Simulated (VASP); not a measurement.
## Workfunction calculation of W (part 1 of 2)

The run: workfunction calculation of W (slab, 9 atoms in the cell). Method and program: Kohn-Sham DFT of a periodic cell, r2SCAN, VASP PAW PBE potentials, recommended, no spin polarisation (VASP 6.6.1).

The run did not end well.

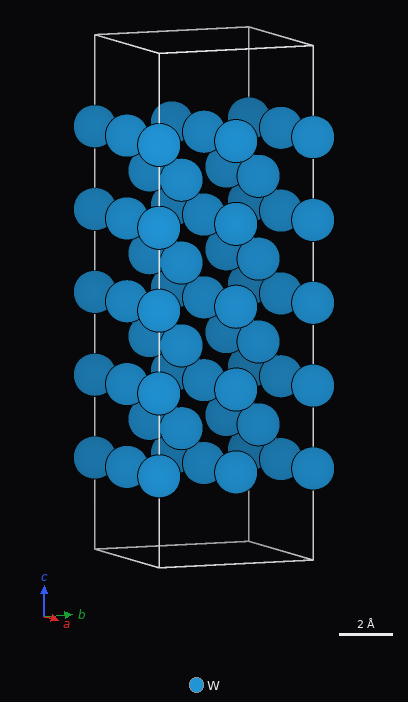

**Figure 1.** The structure (spheres-only view of the 2 × 2 repeat of the cell, with the vacuum cut short, seen slightly off an axis).

## INCAR
```
SYSTEM = W
PREC = Accurate
ENCUT = 520
EDIFF = 1E-6
ISMEAR = 0
SIGMA = 0.1
LREAL = .FALSE.
LASPH = .TRUE.
NELM = 100
ALGO = Normal
ISIF = 2
LWAVE = .FALSE.
LCHARG = .TRUE.
METAGGA = R2SCAN
LMIXTAU = .TRUE.
LELF = .TRUE.
LVHAR = .TRUE.
LVACPOTAV = .TRUE.
```

## KPOINTS
```
Automatic mesh
0
G
  12 12 1
  0 0 0
```

## POSCAR
```
W
1.0
    3.1650000000      0.0000000000      0.0000000000
    0.0000000000      3.1650000000      0.0000000000
    0.0000000000      0.0000000000     26.6600000000
W
9
Direct
    0.0000000000      0.0000000000      0.2625656414
    0.5000000000      0.5000000000      0.3219242311
    0.0000000000      0.0000000000      0.3812828207
    0.5000000000      0.5000000000      0.4406414104
    0.0000000000      0.0000000000      0.5000000000
    0.5000000000      0.5000000000      0.5593585896
    0.0000000000      0.0000000000      0.6187171793
    0.5000000000      0.5000000000      0.6780757689
    0.0000000000      0.0000000000      0.7374343586
```

Machine: 1 thread of Intel Xeon @ 2.90GHz (Ice Lake), 64 GiB of memory available, shared host.

Run as:
```bash
cat potpaw_PBE.64/W_sv/POTCAR > POTCAR
mpirun -np 1 vasp_std > vasp.out
```

## OSZICAR
```
N       E                     dE             d eps       ncg     rms          rms(c)
DAV:   1     0.141961795152E+04    0.14196E+04   -0.79814E+04  4696   0.180E+03
DAV:   2    -0.400095734101E+03   -0.18197E+04   -0.17807E+04  4635   0.585E+02
DAV:   3    -0.492929094145E+03   -0.92833E+02   -0.88910E+02  5048   0.133E+02
DAV:   4    -0.497347724267E+03   -0.44186E+01   -0.42748E+01  5472   0.255E+01
DAV:   5    -0.497527847494E+03   -0.18012E+00   -0.17825E+00  5712   0.492E+00    0.637E+01
DAV:   6    -0.500548615793E+03   -0.30208E+01   -0.10494E+02  5848   0.497E+01    0.321E+01
DAV:   7    -0.627693601598E+03   -0.12714E+03   -0.17866E+03  6099   0.103E+02    0.470E+01
DAV:   8    -0.508666656095E+03    0.11903E+03   -0.35209E+02  5387   0.555E+01    0.283E+01
DAV:   9    -0.481258667056E+03    0.27408E+02   -0.11165E+02  5490   0.284E+01    0.137E+01
DAV:  10    -0.473789057413E+03    0.74696E+01   -0.26594E+01  5976   0.116E+01    0.528E+00
[... 80 further cycles ...]
DAV:  91    -0.456336118065E+03    0.94671E-03   -0.84086E-04  4026   0.107E-01    0.187E-02
DAV:  92    -0.456336307226E+03   -0.18916E-03   -0.27614E-05  3387   0.210E-02    0.198E-02
DAV:  93    -0.456336968326E+03   -0.66110E-03   -0.63413E-05  3367   0.290E-02    0.188E-02
DAV:  94    -0.456336872455E+03    0.95871E-04   -0.44880E-05  3408   0.224E-02    0.194E-02
DAV:  95    -0.456336937420E+03   -0.64965E-04   -0.13587E-06  3345   0.472E-03    0.195E-02
DAV:  96    -0.456337913082E+03   -0.97566E-03   -0.97770E-04  4248   0.980E-02    0.169E-02
DAV:  97    -0.456337789692E+03    0.12339E-03   -0.43747E-05  4100   0.180E-02    0.162E-02
DAV:  98    -0.456337966494E+03   -0.17680E-03   -0.72044E-05  3556   0.282E-02    0.169E-02
DAV:  99    -0.456337788010E+03    0.17848E-03   -0.19746E-04  3843   0.468E-02    0.176E-02
DAV: 100    -0.456335844870E+03    0.19431E-02   -0.10106E-03  4226   0.105E-01
   1 F= -.45633584E+03 E0= -.45632107E+03  d E =-.295550E-01
```

## Parts of OUTCAR
```
SYSTEM = W
   PREC = Accurate
   ENCUT = 520
   EDIFF = 1E-6
   ISMEAR = 0
   LREAL = .FALSE.
   LASPH = .TRUE.
   NELM = 100
   ISIF = 2
   METAGGA = R2SCAN

 ion  position               nearest neighbor table
   1  0.000  0.000  0.263-   2 2.74   2 2.74   2 2.74   2 2.74   3 3.17
   2  0.500  0.500  0.322-   3 2.74   3 2.74   3 2.74   3 2.74   1 2.74   1 2.74   1 2.74   1 2.74
                             4 3.17
   3  0.000  0.000  0.381-   2 2.74   2 2.74   2 2.74   2 2.74   4 2.74   4 2.74   4 2.74   4 2.74
                             1 3.17   5 3.17
   4  0.500  0.500  0.441-   5 2.74   5 2.74   5 2.74   5 2.74   3 2.74   3 2.74   3 2.74   3 2.74
                             6 3.16   2 3.17
   5  0.000  0.000  0.500-   4 2.74   6 2.74   4 2.74   6 2.74   4 2.74   6 2.74   4 2.74   6 2.74
                             3 3.17   7 3.17
   6  0.500  0.500  0.559-   5 2.74   5 2.74   5 2.74   5 2.74   7 2.74   7 2.74   7 2.74   7 2.74
                             4 3.16   8 3.17
   7  0.000  0.000  0.619-   8 2.74   8 2.74   8 2.74   8 2.74   6 2.74   6 2.74   6 2.74   6 2.74
                             5 3.17   9 3.17
   8  0.500  0.500  0.678-   7 2.74   7 2.74   7 2.74   7 2.74   9 2.74   9 2.74   9 2.74   9 2.74
                             6 3.17
   9  0.000  0.000  0.737-   8 2.74   8 2.74   8 2.74   8 2.74   7 3.17

  LATTYP: Found a simple tetragonal cell.
 ALAT       =     3.1650000000
 C/A-ratio  =     8.4233807267

  Lattice vectors:

 A1 = (   3.1650000000,   0.0000000000,   0.0000000000)
 A2 = (   0.0000000000,   3.1650000000,   0.0000000000)
 A3 = (   0.0000000000,   0.0000000000,  26.6600000000)

Analysis of symmetry for initial positions (statically):
=====================================================================
 Subroutine PRICEL returns:
 Original cell was already a primitive cell.

 Routine SETGRP: Setting up the symmetry group for a
 simple tetragonal supercell.

 Subroutine GETGRP returns: Found 16 space group operations
 (whereof 16 operations were pure point group operations)
 out of a pool of 16 trial point group operations.

The static configuration has the point symmetry D_4h.

Analysis of symmetry for dynamics (positions and initial velocities):
=====================================================================
 Subroutine PRICEL returns:
 Original cell was already a primitive cell.

 Routine SETGRP: Setting up the symmetry group for a
 simple tetragonal supercell.

 Subroutine GETGRP returns: Found 16 space group operations
 (whereof 16 operations were pure point group operations)
 out of a pool of 16 trial point group operations.

The dynamic configuration has the point symmetry D_4h.

 Subroutine INISYM returns: Found 16 space group operations
 (whereof 16 operations are pure point group operations),
 and found     1 'primitive' translations

----------------------------------------------------------------------------------------

                                     Primitive cell

  volume of cell :     267.0592

  direct lattice vectors                    reciprocal lattice vectors
     3.165000000  0.000000000  0.000000000     0.315955766  0.000000000  0.000000000
     0.000000000  3.165000000  0.000000000     0.000000000  0.315955766  0.000000000
     0.000000000  0.000000000 26.660000000     0.000000000  0.000000000  0.037509377

  length of vectors
     3.165000000  3.165000000 26.660000000     0.315955766  0.315955766  0.037509377

  position of ions in fractional coordinates (direct lattice)
     0.000000000  0.000000000  0.262565641
     0.500000000  0.500000000  0.321924231
     0.000000000  0.000000000  0.381282821
     0.500000000  0.500000000  0.440641410
     0.000000000  0.000000000  0.500000000
     0.500000000  0.500000000  0.559358590
     0.000000000  0.000000000  0.618717179
     0.500000000  0.500000000  0.678075769
     0.000000000  0.000000000  0.737434359

  ion indices of the primitive-cell ions
   primitive index   ion index
                 1           1
                 2           2
                 3           3
                 4           4
                 5           5
                 6           6
                 7           7
                 8           8
                 9           9

----------------------------------------------------------------------------------------

 KPOINTS: Automatic mesh

Automatic generation of k-mesh.
 Grid dimensions read from file:
 generate k-points for:   12   12    1

 Generating k-lattice:

  Cartesian coordinates                     Fractional coordinates (reciprocal lattice)
     0.026329647  0.000000000  0.000000000     0.083333333  0.000000000  0.000000000
     0.000000000  0.026329647  0.000000000     0.000000000  0.083333333  0.000000000
     0.000000000  0.000000000  0.037509377     0.000000000  0.000000000  1.000000000

  Length of vectors
     0.026329647  0.026329647  0.037509377

  Shift w.r.t. Gamma in fractional coordinates (k-lattice)
     0.000000000  0.000000000  0.000000000

 Subroutine IBZKPT returns following result:
 ===========================================

 Found     28 irreducible k-points:

 Following reciprocal coordinates:
            Coordinates               Weight
  0.000000  0.000000  0.000000      1.000000
  0.083333  0.000000  0.000000      4.000000
  0.166667  0.000000  0.000000      4.000000
  0.250000  0.000000  0.000000      4.000000
  0.333333  0.000000  0.000000      4.000000
  0.416667  0.000000  0.000000      4.000000
  0.500000  0.000000  0.000000      2.000000
  0.083333  0.083333  0.000000      4.000000
  0.166667  0.083333  0.000000      8.000000
  0.250000  0.083333  0.000000      8.000000
  0.333333  0.083333  0.000000      8.000000
  0.416667  0.083333  0.000000      8.000000
  0.500000  0.083333  0.000000      4.000000
  0.166667  0.166667  0.000000      4.000000
  0.250000  0.166667  0.000000      8.000000
  0.333333  0.166667  0.000000      8.000000
  0.416667  0.166667  0.000000      8.000000
  0.500000  0.166667  0.000000      4.000000
  0.250000  0.250000  0.000000      4.000000
  0.333333  0.250000  0.000000      8.000000
  0.416667  0.250000  0.000000      8.000000
  0.500000  0.250000  0.000000      4.000000
  0.333333  0.333333  0.000000      4.000000
  0.416667  0.333333  0.000000      8.000000
 [... further k-points ...]
   k-points           NKPTS =     28   k-points in BZ     NKDIM =     28   number of bands    NBANDS=     75
   number of dos      NEDOS =    301   number of ions     NIONS =      9
   total plane-waves  NPLWV = 115200
   dimension x,y,z NGX =    24 NGY =   24 NGZ =  200
   dimension x,y,z NGXF=    48 NGYF=   48 NGZF=  400
   ions per type =               9
   NGX,Y,Z   is equivalent  to a cutoff of  12.61, 12.61, 12.47 a.u.
   NGXF,Y,Z  is equivalent  to a cutoff of  25.21, 25.21, 24.94 a.u.
 SYSTEM =  W
   PREC   = accura    normal or accurate (medium, high low for compatibility)
   ISTART =      0    job   : 0-new  1-cont  2-samecut
   ICHARG =      2    charge: 1-file 2-atom 10-const
   ISPIN  =      1    spin polarized calculation?
   LNONCOLLINEAR =      F non collinear calculations
   LSORBIT =      F    spin-orbit coupling
   LASPH  =      T    aspherical Exc in radial PAW
   ENCUT  =  520.0 eV  38.22 Ry    6.18 a.u.   5.88  5.88 49.57*2*pi/ulx,y,z
   NELM   =    100;   NELMIN=  2; NELMDL= -5     # of ELM steps
   EDIFF  = 0.1E-05   stopping-criterion for ELM
   LREAL  =      F    real-space projection
   EDIFFG = 0.1E-04   stopping-criterion for IOM
   NSW    =      0    number of steps for IOM
   IBRION =     -1    ionic relax: 0-MD 1-quasi-New 2-CG
   NFREE  =      0    steps in history (QN), initial steepest desc. (CG)
   ISIF   =      2    stress and relaxation
   ISYM   =      2    0-nonsym 1-usesym 2-fastsym
   POTIM  = 0.5000    time-step for ionic-motion
   TEBEG  =    0.0;   TEEND  =   0.0 temperature during run
   PSTRESS=    0.0 pullay stress
   NELECT =     126.0000    total number of electrons
   NUPDOWN=      -1.0000    fix difference up-down
   EMIN   =  10.00;   EMAX   =-10.00  energy-range for DOS
   EFERMI =   0.00;   METHOD = LEGACY
   ISMEAR =     0;   SIGMA  =   0.10  broadening in eV -4-tet -1-fermi 0-gaus
   EFERMI_NEDOS =   21; number of points for ismear=-14 and -15
   IALGO  =     38    algorithm
   IMIX   =      4    mixing-type and parameters
     AMIX     =   0.40;   BMIX     =  1.00
     AMIX_MAG =   1.60;   BMIX_MAG =  1.00
  volume/ion in A,a.u.               =      29.67       200.24
  Fermi-wavevector in a.u.,A,eV,Ry     =   1.274469  2.408397 22.099539  1.624270
  Thomas-Fermi vector in A             =   2.407235
   LORBIT       =      0    0 simple, 1 ext, 2 COOP (PROOUT), +10 PAW based schemes
   METAGGA = R2SCAN    functional components
   LHFCALC =     F    Hartree Fock is set to
   AEXX    =    0.0000 exact exchange contribution
   IVDW    =     0    specifies the selected vdW correction
   LEPSILON=     F    determine dielectric tensor
   LRPA    =     F    only Hartree local field effects (RPA)
 non-spin polarized calculation
 Gauss-broadening in eV      SIGMA  =   0.10
  energy-cutoff  :      520.00
  volume of cell :      267.06
 maximum number of plane-waves:      7280
 NGX is ok and might be reduce to    24
   NGX = 11   NGY = 11   NGZ = 99

 number of electron     125.9999993 magnetization

 Free energy of the ion-electron system (eV)
  ---------------------------------------------------
  ext. energy  EPLUGINS =         0.00000000
  ---------------------------------------------------
  free energy    TOTEN  =      -456.33584487 eV

  energy without entropy =     -456.30628985  energy(sigma->0) =     -456.32106736

 E-fermi :   4.1045     XC(G=0):  -8.9165     alpha+bet : -9.7349

 val. band max:        4.0950591859   @ k =   0.1667   0.0000   0.0000
 cond. band min:       4.1080325443   @ k =   0.0000   0.0000   0.0000
 fundamental gap:      0.0129733584
 Fermi energy:         4.1045238401

 k-point     1 :       0.0000    0.0000    0.0000
  band No.  band energies     occupation
      1     -71.9344      2.00000
      2     -71.8846      2.00000
      3     -71.8600      2.00000
      4     -71.7808      2.00000
      5     -71.7762      2.00000
      6     -71.7093      2.00000
      7     -71.6789      2.00000
      8     -71.6253      2.00000
      9     -71.6242      2.00000
     10     -35.7524      2.00000
     11     -35.7152      2.00000
     12     -35.7152      2.00000
     13     -35.7100      2.00000
     14     -35.6600      2.00000
     15     -35.6117      2.00000
     16     -35.6117      2.00000
     17     -35.5989      2.00000
     18     -35.5406      2.00000
     19     -35.4899      2.00000
     20     -35.4899      2.00000
     21     -35.3218      2.00000
     22     -35.3157      2.00000
     23     -35.3157      2.00000
     24     -35.2170      2.00000
     25     -35.2170      2.00000
     26     -35.1035      2.00000
     27     -35.0385      2.00000
     28     -35.0385      2.00000
     29     -34.9131      2.00000
     30     -34.9131      2.00000
     31     -34.9081      2.00000
     32     -34.8134      2.00000
     33     -34.8121      2.00000
     34     -34.8121      2.00000
     35     -34.7822      2.00000
     36     -34.7822      2.00000
     37      -5.6561      2.00000
     38      -4.8565      2.00000
     39      -3.7054      2.00000
     40      -2.3796      2.00000
     41      -1.6722      2.00000
     42      -1.6055      2.00000
     43      -1.1988      2.00000
     44      -1.1883      2.00000
     45      -1.0164      2.00000
     46      -0.4646      2.00000
     47      -0.3441      2.00000
     48      -0.3176      2.00000
     49       0.5077      2.00000
     50       1.5965      2.00000
     51       2.8726      2.00000
     52       2.8726      2.00000
     53       2.9004      2.00000
     54       2.9095      2.00000
     55       2.9095      2.00000
     56       3.0462      2.00000
     57       3.0878      2.00000
     58       3.0878      2.00000
     59       3.4502      2.00000
     60       3.4502      2.00000
     61       3.4702      2.00000
     62       3.8705      1.99906
     63       3.8801      1.99850
     64       4.0023      1.85168
     65       4.0023      1.85168
     66       4.1080      0.96042
     67       4.2535      0.03511
     68       4.8643      0.00000
     69       4.8643      0.00000
     70       4.9509      0.00000
     71       5.5103      0.00000
     72       5.8691      0.00000
     73       6.0369      0.00000
     74       6.0369      0.00000
     75       6.4152      0.00000
```

Time and hardware: the VASP run behind this lasted 2 h of wall time on one MPI rank of Intel Xeon Platinum 8375C (Ice Lake). The machine was shared with other jobs.
